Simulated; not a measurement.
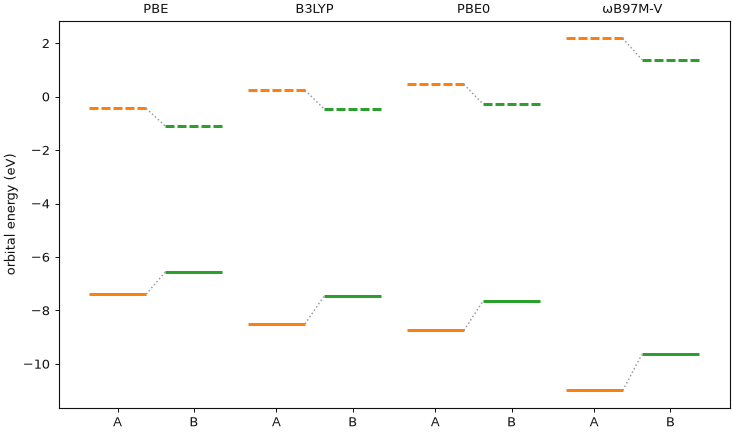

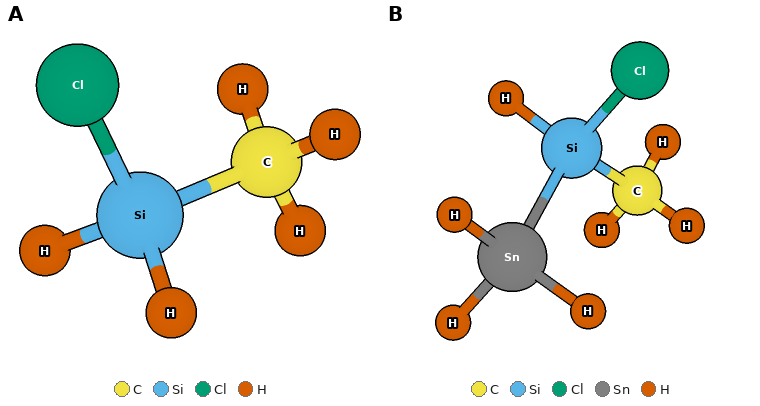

One change: A, CH₅ClSi (SMILES C[SiH2]Cl), becomes B, CH₇ClSiSn (SMILES C[Si@H](Cl)[SnH3]). H on Si is replaced by SnH₃. HOMO (solid) and LUMO (dashed) computed in def2-TZVPP at PBE0-D4/def2-TZVP geometries, both minima by their frequencies, gas phase. Empty levels above zero depend strongly on the basis.

Q: What does the change do to HOMO and LUMO?

A: PBE: the HOMO rises by 0.83 eV, the LUMO falls by 0.66 eV, and the separation goes from 6.95 to 5.46 eV. B3LYP: the HOMO rises by 1.04 eV, the LUMO falls by 0.69 eV, and the separation goes from 8.74 to 7.00 eV. PBE0: the HOMO rises by 1.10 eV, the LUMO falls by 0.73 eV, and the separation goes from 9.21 to 7.38 eV. ωB97M-V: the HOMO rises by 1.34 eV, the LUMO falls by 0.80 eV, and the separation goes from 13.17 to 11.03 eV.

Q: Do the functionals agree on the effect?

A: They agree on the direction for both levels; the HOMO shift lies between 0.83 and 1.34 eV and the LUMO shift between −0.80 and −0.66 eV, while the separations themselves differ by up to 6.2 eV between functionals.

Known limits of this run: core potentials past krypton; spin-orbit coupling is left out, and with Sn it can shift these values.
